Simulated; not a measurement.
## Run report: CH5Cl2In, geometry relaxation

CH5Cl2In, computed with RKS B3LYP-D4/def2-SVP.

The input holds or restrains some coordinates. It belongs to a series of runs on one base structure; here: pulled along the bonds that form and break, towards end A. Figures and captions count atoms from 1; the log counts them from 0 in places.

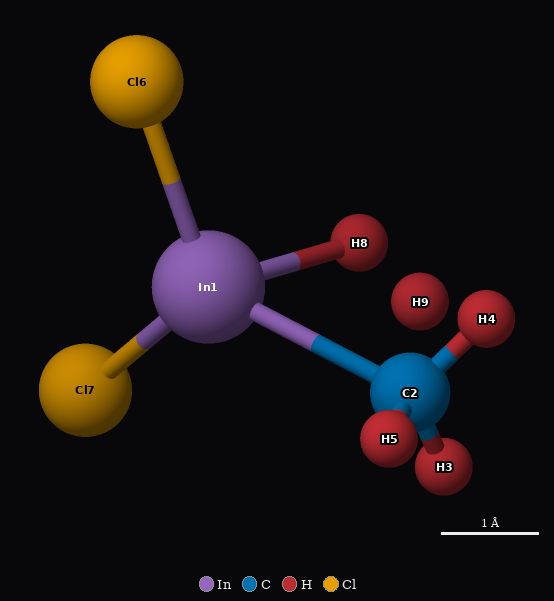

The structure as given in the input (ball-and-stick view, seen at a tilt; atoms are numbered from 1 in the order of the input). Sticks mark near contacts.

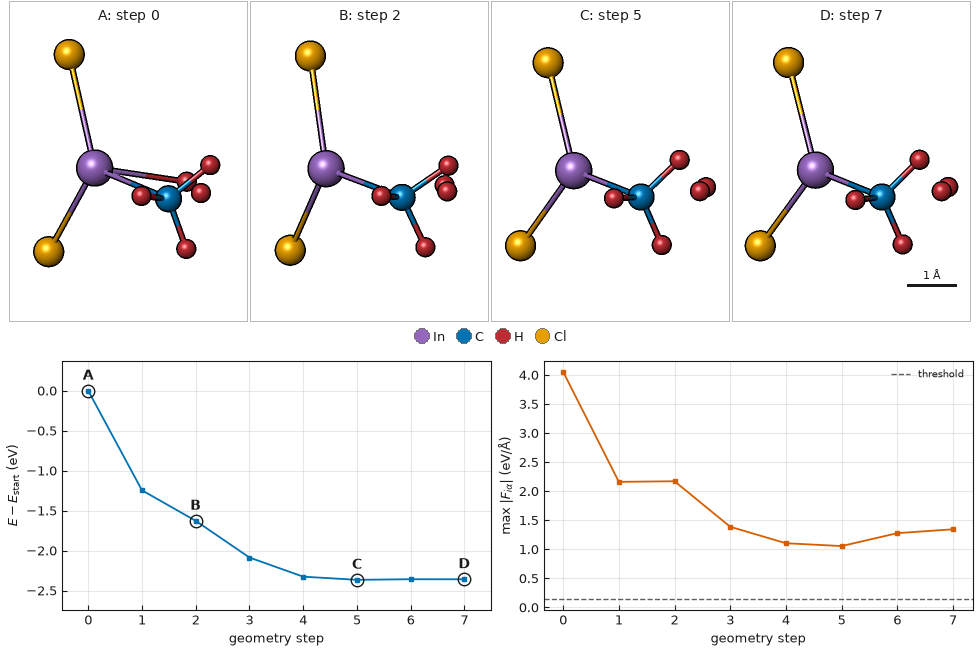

Frames of the restrained relaxation (ball-and-stick view, seen at a tilt) above the curves, on which the letters mark them (the first geometry is step 0 here and step 1 in the log).

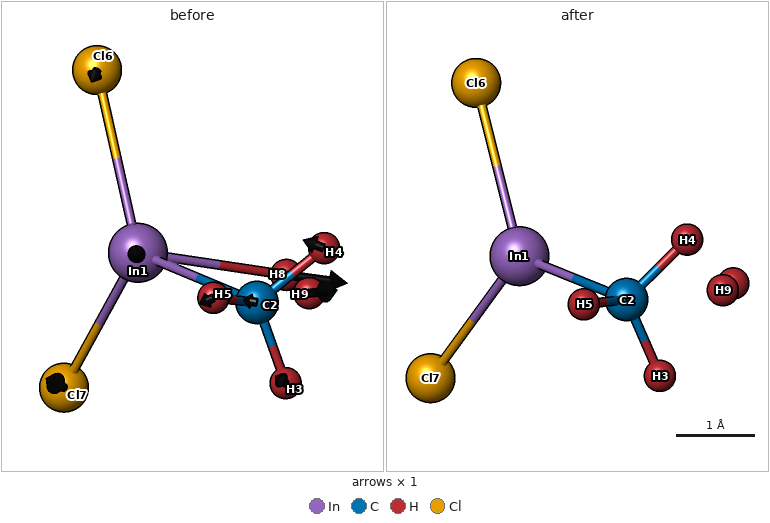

Before (left) and after (right) the restrained relaxation, at one scale (ball-and-stick view, seen at a tilt). The black arrows give the displacements, at true length. The largest move after the best rigid fit is that of H8, 0.80 Å. Largest moves by element: H 0.80 Å, Cl 0.44 Å, In 0.28 Å, C 0.21 Å. Among the contacts that change: In1–H8 2.070 → 2.971 Å, H8–H9 1.118 → 0.719 Å, In1–C2 2.530 → 2.173 Å, In1–Cl6 2.440 → 2.364 Å. New bonds form: H8–H9 (1.12 → 0.72 Å). Among the angles that change: Cl6–In1–Cl7 120.0° → 111.8°, C2–In1–Cl6 120.0° → 124.5°, C2–In1–Cl7 120.0° → 123.6°. After 7 geometry steps the energy has fallen by 2.358 eV. Largest force component: 4.1 eV/Å at the start, 1.3 eV/Å at the end. (Atoms are counted from 1 in the order of the input.)

The input and output of the run follow.

Input file:
```yaml
crystal:
  periodic: [false, false, false]
  atoms:
    - { symbol: In, position_ang: [0.0, 0.0, 0.0] }
    - { symbol: C, position_ang: [0.0, 0.0, 2.53] }
    - { symbol: H, position_ang: [-0.9996, -0.3092, 2.9005] }
    - { symbol: H, position_ang: [0.7676, -0.7111, 2.9005] }
    - { symbol: H, position_ang: [0.232, 1.0203, 2.9005] }
    - { symbol: Cl, position_ang: [2.113, 0.0, -1.22] }
    - { symbol: Cl, position_ang: [-2.113, 0.0, -1.22] }
    - { symbol: H, position_ang: [-0.2651, -1.9464, 0.6527] }
    - { symbol: H, position_ang: [-0.2071, -1.5209, 1.6854] }
basis:
  gaussian: { orbitals: def2-SVP }
hamiltonian:
  xc: b3lyp
  dispersion: d4
relax:
  f_tol: 0.15
  max_steps: 25
  restrain:
    - { distance: [0, 7], at: 2.97, k: 30.0 }
    - { distance: [8, 1], at: 2.31, k: 30.0 }
    - { distance: [0, 1], at: 2.18, k: 30.0 }
    - { distance: [8, 7], at: 0.66, k: 30.0 }
```

Run as:
```bash
dft run input.yaml --threads 2 --pin off --max-ram 3072MiB --backend cpu --events-out ev --progress --plain --runs-dir out
```

The program's output:
```
The last accepted step is kept in [file] (removed where the run ends without a failure and the disk answers)
Engine: dft, x86_64-unknown-linux-gnu
Functional definition: B3LYP
  parameter a0 = 0.2
  parameter ax = 0.72
  parameter ac = 0.81
  exchange = (1 - a0 - ax)*slater_x + ax*b88_x + a0*exact_x
  correlation = (1 - ac)*vwn_rpa_c + ac*lyp_c
1142 factors; integrals over basis functions are off by at most 3.3e-4 eV
mean field evaluation 1: about -31323.7076 eV, gradient 5.2e1 eV
mean field evaluation 2: about -31308.7644 eV, gradient 7.8e1 eV
mean field evaluation 4: about -31331.0926 eV, gradient 7.1e0 eV
mean field evaluation 8: about -31331.2562 eV, gradient 4.0e-1 eV
mean field evaluation 16: about -31331.2568 eV, gradient 5.0e-6 eV
mean field -31331.25676172 eV, -1151.4024489046 hartree, gradient 5.3e-6 eV, S^2 0.000000; 0 other end points of the search recorded, 0 dependent functions left out
the calculation of the forces begins
reference -31331.25704221 eV, -1151.4024592123 hartree; 33, 33 occupied and 68, 68 virtual orbitals, 1142 factors
relax step   1: F+E_penalty+E_count = -31331.59046807 eV  Δ(F+E_penalty+E_count) = +0.000e0 eV  max|allowed force component| = 4.054e0 eV/Å  E_restraint = 21.81178682 eV  max|allowed force component, restraints' pulls added| = 2.586e1 eV/Å  Δτ_max = 0.0000 Å  (27 SCF iters, accepted)
  distance In 0 - H 7 = 2.0700 Å
  distance H 8 - C 1 = 1.7520 Å
  distance In 0 - C 1 = 2.5300 Å
  distance H 8 - H 7 = 1.1184 Å
these checks for a lower state are left out or cut short: starts, cluster_reference, orbital_swaps, neighbouring_geometries, increment
1142 factors; integrals over basis functions are off by at most 4.1e-4 eV
mean field -31332.50637421 eV, -1151.4483713164 hartree, gradient 1.6e-5 eV, S^2 0.000000; 0 other end points of the search recorded, 0 dependent functions left out
the calculation of the forces begins
reference -31332.50665173 eV, -1151.4483815152 hartree; 33, 33 occupied and 68, 68 virtual orbitals, 1142 factors
relax step   2: F+E_penalty+E_count = -31332.83587189 eV  Δ(F+E_penalty+E_count) = -1.245e0 eV  max|allowed force component| = 2.161e0 eV/Å  E_restraint = 8.80982147 eV  max|allowed force component, restraints' pulls added| = 1.613e1 eV/Å  Δτ_max = 0.1949 Å  (28 SCF iters, accepted)
  distance In 0 - H 7 = 2.3867 Å
  distance H 8 - C 1 = 1.9620 Å
  distance In 0 - C 1 = 2.4580 Å
  distance H 8 - H 7 = 0.8807 Å
these checks for a lower state are left out or cut short: starts, cluster_reference, orbital_swaps, neighbouring_geometries, increment
1142 factors; integrals over basis functions are off by at most 3.9e-4 eV
mean field -31332.90863978 eV, -1151.4631543036 hartree, gradient 9.6e-6 eV, S^2 0.000000; 0 other end points of the search recorded, 0 dependent functions left out
the calculation of the forces begins
reference -31332.90891357 eV, -1151.4631643651 hartree; 33, 33 occupied and 68, 68 virtual orbitals, 1142 factors
relax step   3: F+E_penalty+E_count = -31333.21777420 eV  Δ(F+E_penalty+E_count) = -3.819e-1 eV  max|allowed force component| = 2.172e0 eV/Å  E_restraint = 1.87458178 eV  max|allowed force component, restraints' pulls added| = 7.874e0 eV/Å  Δτ_max = 0.1943 Å  (29 SCF iters, accepted)
  distance In 0 - H 7 = 2.6909 Å
  distance H 8 - C 1 = 2.1867 Å
  distance In 0 - C 1 = 2.3458 Å
  distance H 8 - H 7 = 0.7263 Å
these checks for a lower state are left out or cut short: starts, cluster_reference, orbital_swaps, neighbouring_geometries, increment
1142 factors; integrals over basis functions are off by at most 3.6e-4 eV
mean field evaluation 32: about -31333.2728 eV, gradient 9.8e0 eV
mean field -31333.36324289 eV, -1151.4798606597 hartree, gradient 2.0e-5 eV, S^2 0.000000; 0 other end points of the search recorded, 0 dependent functions left out
the calculation of the forces begins
reference -31333.36351679 eV, -1151.4798707255 hartree; 33, 33 occupied and 68, 68 virtual orbitals, 1142 factors
relax step   4: F+E_penalty+E_count = -31333.67686762 eV  Δ(F+E_penalty+E_count) = -4.591e-1 eV  max|allowed force component| = 1.388e0 eV/Å  E_restraint = 0.13420335 eV  max|allowed force component, restraints' pulls added| = 2.209e0 eV/Å  Δτ_max = 0.1944 Å  (29 SCF iters, accepted)
  distance In 0 - H 7 = 2.9010 Å
  distance H 8 - C 1 = 2.2997 Å
  distance In 0 - C 1 = 2.2126 Å
  distance H 8 - H 7 = 0.7149 Å
these checks for a lower state are left out or cut short: starts, cluster_reference, orbital_swaps, neighbouring_geometries, increment
1142 factors; integrals over basis functions are off by at most 3.4e-4 eV
mean field -31333.60320243 eV, -1151.4886790104 hartree, gradient 1.0e-5 eV, S^2 0.000000; 0 other end points of the search recorded, 0 dependent functions left out
the calculation of the forces begins
reference -31333.60347754 eV, -1151.4886891203 hartree; 33, 33 occupied and 68, 68 virtual orbitals, 1142 factors
relax step   5: F+E_penalty+E_count = -31333.91620837 eV  Δ(F+E_penalty+E_count) = -2.393e-1 eV  max|allowed force component| = 1.105e0 eV/Å  E_restraint = 0.07244961 eV  max|allowed force component, restraints' pulls added| = 7.296e-1 eV/Å  Δτ_max = 0.1996 Å  (28 SCF iters, accepted)
  distance In 0 - H 7 = 2.9505 Å
  distance H 8 - C 1 = 2.3213 Å
  distance In 0 - C 1 = 2.1830 Å
  distance H 8 - H 7 = 0.7257 Å
these checks for a lower state are left out or cut short: starts, cluster_reference, orbital_swaps, neighbouring_geometries, increment
1142 factors; integrals over basis functions are off by at most 3.2e-4 eV
mean field -31333.64291142 eV, -1151.4901382886 hartree, gradient 2.5e-5 eV, S^2 0.000000; 0 other end points of the search recorded, 0 dependent functions left out
the calculation of the forces begins
reference -31333.64318816 eV, -1151.4901484586 hartree; 33, 33 occupied and 68, 68 virtual orbitals, 1142 factors
relax step   6: F+E_penalty+E_count = -31333.95579356 eV  Δ(F+E_penalty+E_count) = -3.959e-2 eV  max|allowed force component| = 1.056e0 eV/Å  E_restraint = 0.07291957 eV  max|allowed force component, restraints' pulls added| = 5.784e-1 eV/Å  Δτ_max = 0.1407 Å  (28 SCF iters, accepted)
  distance In 0 - H 7 = 2.9753 Å
  distance H 8 - C 1 = 2.3261 Å
  distance In 0 - C 1 = 2.1716 Å
  distance H 8 - H 7 = 0.7271 Å
these checks for a lower state are left out or cut short: starts, cluster_reference, orbital_swaps, neighbouring_geometries, increment
1142 factors; integrals over basis functions are off by at most 3.1e-4 eV
mean field -31333.63533515 eV, -1151.4898598658 hartree, gradient 1.8e-5 eV, S^2 0.000000; 0 other end points of the search recorded, 0 dependent functions left out
the calculation of the forces begins
reference -31333.63561255 eV, -1151.4898700602 hartree; 33, 33 occupied and 68, 68 virtual orbitals, 1142 factors
relax step   7: F+E_penalty+E_count = -31333.94822813 eV  Δ(F+E_penalty+E_count) = +7.565e-3 eV  max|allowed force component| = 1.278e0 eV/Å  E_restraint = 0.05872482 eV  max|allowed force component, restraints' pulls added| = 1.628e-1 eV/Å  Δτ_max = 0.0764 Å  (28 SCF iters, accepted)
  distance In 0 - H 7 = 2.9717 Å
  distance H 8 - C 1 = 2.3243 Å
  distance In 0 - C 1 = 2.1737 Å
  distance H 8 - H 7 = 0.7206 Å
these checks for a lower state are left out or cut short: starts, cluster_reference, orbital_swaps, neighbouring_geometries, increment
1142 factors; integrals over basis functions are off by at most 3.1e-4 eV
mean field evaluation 64: about -31333.6364 eV, gradient 2.8e-4 eV
mean field -31333.63637044 eV, -1151.4898979121 hartree, gradient 1.9e-5 eV, S^2 0.000000; 0 other end points of the search recorded, 0 dependent functions left out
the calculation of the forces begins
reference -31333.63664775 eV, -1151.4899081030 hartree; 33, 33 occupied and 68, 68 virtual orbitals, 1142 factors
relax step   8: F+E_penalty+E_count = -31333.94888884 eV  Δ(F+E_penalty+E_count) = -6.607e-4 eV  max|allowed force component| = 1.345e0 eV/Å  E_restraint = 0.05539399 eV  max|allowed force component, restraints' pulls added| = 9.531e-3 eV/Å  Δτ_max = 0.0541 Å  (28 SCF iters, accepted)
  distance In 0 - H 7 = 2.9711 Å
  distance H 8 - C 1 = 2.3240 Å
  distance In 0 - C 1 = 2.1731 Å
  distance H 8 - H 7 = 0.7187 Å
1142 factors; integrals over basis functions are off by at most 3.1e-4 eV
mean field -31333.63637044 eV, -1151.4898979121 hartree, gradient 1.9e-5 eV, S^2 0.000000; 1 other end points of the search recorded, 0 dependent functions left out
the calculation of the forces begins
reference -31333.63664775 eV, -1151.4899081030 hartree; 33, 33 occupied and 68, 68 virtual orbitals, 1142 factors
Total energy: -31333.94916614 eV, -1151.5013929422 hartree
Atom 0 at     0.020634     0.207525     0.191144 Å, force    -0.001875     0.029167     0.190097 eV/Å
Atom 1 at     0.005254     0.115945     2.362286 Å, force     0.038551     0.401107    -0.070665 eV/Å
Atom 2 at    -0.958515    -0.300964     2.681711 Å, force     0.003598     0.002188     0.005577 eV/Å
Atom 3 at     0.842798    -0.511514     2.692047 Å, force     0.009531    -0.008329     0.000381 eV/Å
Atom 4 at     0.123488     1.130775     2.768030 Å, force    -0.003856     0.004686     0.006817 eV/Å
Atom 5 at     1.973901     0.141676    -1.139039 Å, force     0.004634    -0.005521     0.002868 eV/Å
Atom 6 at    -1.932942     0.407744    -1.125290 Å, force    -0.005894     0.000525    -0.005889 eV/Å
Atom 7 at    -0.309945    -2.597498     1.113031 Å, force    -0.180431    -1.344863    -1.150906 eV/Å
Atom 8 at    -0.236872    -2.060989     1.585680 Å, force     0.135741     0.921039     1.021720 eV/Å
Dipole moment:    -0.002720    -0.086392     0.772836 e Å
```

Trajectory as extended XYZ (Å, eV, eV/Å), 8 frames, from step=1 to step=8:
```
9
Properties=species:S:1:pos:R:3:forces:R:3 step=1 energy=-31331.59047
In    0.0000    0.0000    0.0000    0.0142   0.4679   1.1953
C     0.0000    0.0000    2.5300   -0.0083   0.9407  -0.8077
H    -0.9996   -0.3092    2.9005    0.1008   0.2082  -0.2689
H     0.7676   -0.7111    2.9005    0.0687   0.2392  -0.2293
H     0.2320    1.0203    2.9005   -0.0461  -0.3483   0.0289
Cl    2.1130    0.0000   -1.2200   -0.8287  -0.0288   0.4499
Cl   -2.1130    0.0000   -1.2200    0.8171   0.0526   0.4246
H    -0.2651   -1.9464    0.6527    0.0237  -0.0350   3.2616
H    -0.2071   -1.5209    1.6854   -0.1414  -1.4964  -4.0544
9
Properties=species:S:1:pos:R:3:forces:R:3 step=2 energy=-31332.83587
In    0.0196    0.1608    0.0380   -0.2115   0.0036   1.0004
C     0.0077    0.0627    2.4941   -0.1725  -0.9670  -0.1602
H    -0.9908   -0.3011    2.8929    0.6164   0.5635  -0.7921
H     0.7613   -0.6982    2.8920   -0.4233   0.9043  -0.8679
H     0.2344    1.0310    2.9058    0.1420   0.7372   0.3188
Cl    2.1054    0.0008   -1.2156   -0.7830   0.0863   0.3989
Cl   -2.1034    0.0016   -1.2147    1.0105   0.1389   0.5125
H    -0.2836   -2.0842    0.7893    0.0234   0.2787   1.7512
H    -0.2227   -1.6405    1.5477   -0.2019  -1.7456  -2.1615
9
Properties=species:S:1:pos:R:3:forces:R:3 step=3 energy=-31333.21777
In    0.0361    0.3345    0.1037   -0.3353  -0.9350   0.4359
C     0.0160    0.1258    2.4401   -0.3772  -2.1717   0.5428
H    -0.9721   -0.2834    2.8651    0.7905   0.8673  -1.0766
H     0.7480   -0.6705    2.8613   -0.4962   1.2630  -1.2050
H     0.2386    1.0564    2.9118    0.2086   1.1136   0.4207
Cl    2.0863    0.0051   -1.2059   -0.8588   0.2719   0.5009
Cl   -2.0757    0.0066   -1.2004    1.1690   0.3287   0.6582
H    -0.3026   -2.2211    0.8753   -0.1666  -1.0185  -1.1573
H    -0.2469   -1.8206    1.4787    0.0660   0.2807   0.8803
9
Properties=species:S:1:pos:R:3:forces:R:3 step=4 energy=-31333.67687
In    0.0344    0.3768    0.1946   -0.1890  -0.8765  -0.1190
C     0.0175    0.1565    2.3962   -0.1435  -1.0069   0.8708
H    -0.9674   -0.2355    2.7824    0.4593   0.5538  -0.6813
H     0.7574   -0.6189    2.7676   -0.2934   0.8016  -0.7832
H     0.2406    1.0894    2.9086    0.0576   0.4411   0.0857
Cl    2.0116    0.0419   -1.1538   -0.4992   0.2574   0.3519
Cl   -1.9801    0.0487   -1.1390    0.6702   0.2965   0.4339
H    -0.3279   -2.4067    0.9273   -0.2091  -1.3456  -1.3881
H    -0.2582   -1.9194    1.4457    0.1472   0.8786   1.2293
9
Properties=species:S:1:pos:R:3:forces:R:3 step=5 energy=-31333.91621
In    0.0064    0.2683    0.1941   -0.0470  -0.1203   0.0830
C     0.0026    0.1553    2.3741   -0.0451  -0.4195   0.3650
H    -0.9951   -0.2130    2.7037    0.3469   0.2428  -0.2149
H     0.7680   -0.5981    2.6765   -0.2597   0.4371  -0.2261
H     0.2274    1.1043    2.8748   -0.0037   0.1560  -0.1119
Cl    1.9839    0.0992   -1.1179   -0.1678   0.0679   0.0955
Cl   -1.9723    0.2481   -1.1377    0.2372   0.0631   0.1471
H    -0.2914   -2.5401    1.0480   -0.1856  -1.1052  -0.9466
H    -0.2017   -1.9912    1.5140    0.1246   0.6781   0.8089
9
Properties=species:S:1:pos:R:3:forces:R:3 step=6 energy=-31333.95579
In    0.0105    0.2277    0.1948   -0.0193  -0.0998   0.2007
C     0.0050    0.1168    2.3636    0.2648   0.4327   0.2453
H    -0.9631   -0.2844    2.7073    0.1301   0.1102  -0.0802
H     0.8408   -0.5311    2.7009   -0.2673   0.2418  -0.1736
H     0.1568    1.1420    2.7591   -0.0833  -0.3092  -0.0373
Cl    1.9753    0.1470   -1.1143    0.0246   0.0189  -0.0212
Cl   -1.9387    0.3625   -1.1354   -0.0015   0.0258  -0.0027
H    -0.3202   -2.5921    1.0847   -0.1590  -1.0564  -0.9157
H    -0.2386   -2.0558    1.5688    0.1108   0.6360   0.7847
9
Properties=species:S:1:pos:R:3:forces:R:3 step=7 energy=-31333.94823
In    0.0568    0.2049    0.1954   -0.0373   0.0206   0.1928
C    -0.0013    0.1144    2.3664    0.2132   0.4292  -0.0597
H    -0.9693   -0.2943    2.6784   -0.0452  -0.0267  -0.0281
H     0.8312   -0.5157    2.7091   -0.0382   0.0247   0.0117
H     0.1179    1.1314    2.7689    0.0013  -0.0232   0.0053
Cl    1.9724    0.1620   -1.1891    0.0102  -0.0082   0.0499
Cl   -1.9115    0.3882   -1.0970   -0.0601   0.0079  -0.0432
H    -0.3214   -2.5970    1.1106   -0.1738  -1.2784  -1.1007
H    -0.2469   -2.0614    1.5869    0.1300   0.8541   0.9718
9
Properties=species:S:1:pos:R:3:forces:R:3 step=8 energy=-31333.94889
In    0.0206    0.2075    0.1911   -0.0019   0.0292   0.1901
C     0.0053    0.1159    2.3623    0.0386   0.4011  -0.0707
H    -0.9585   -0.3010    2.6817    0.0036   0.0022   0.0056
H     0.8428   -0.5115    2.6920    0.0095  -0.0083   0.0004
H     0.1235    1.1308    2.7680   -0.0039   0.0047   0.0068
Cl    1.9739    0.1417   -1.1390    0.0046  -0.0055   0.0029
Cl   -1.9329    0.4077   -1.1253   -0.0059   0.0005  -0.0059
H    -0.3099   -2.5975    1.1130   -0.1804  -1.3449  -1.1509
H    -0.2369   -2.0610    1.5857    0.1357   0.9210   1.0217
```

Summary:

- outcome: converged under the restraints of the input
- total energy: −31333.9492 eV
- mean-field energy: −31333.6366 eV
- largest force (length of the vector) at the end, held atoms and coordinates included: 1.779 eV/Å
- hardware: 2 threads of AMD EPYC (Zen 5), 32 GiB of memory available, shared host
- wall time: 10 s (CPU time 19 s)
- peak memory: 0.26 GiB
